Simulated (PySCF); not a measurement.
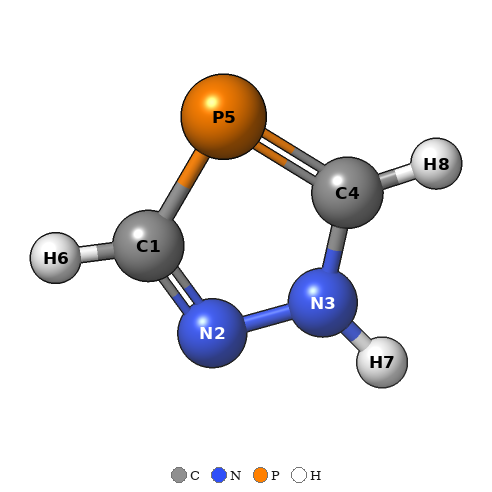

The computed structure is the end point of a GFN2-xTB optimisation. No frequency run is at hand to confirm it as a minimum. Properties computed with B3LYP/pcJ-1 indirect spin-spin coupling, non-relativistic, gas phase (PySCF 2.14.0). Isotopes: 13C, 1H, 15N, 31P.

Give the spin–spin coupling constants of these pairs, with the number of bonds between them: C4/H7, C1/H8, C1/H7, H7/H8.

| pair | bonds apart | J (Hz) |
| --- | --- | --- |
| C4, H7 | 2 | 8.2 |
| C1, H8 | 3 | 7.5 |
| C1, H7 | 3 | 14.7 |
| H7, H8 | 3 | 3.5 |

The geometry is semi-empirical. Around P such bond lengths and angles can be off by a tenth of an ångström or more and by several degrees, and values that hang on the shape move with them.

Timing: the B3LYP/pcJ-1 indirect spin-spin coupling run behind this (8 atoms in its input) took 15 s on one thread (processor not recorded).
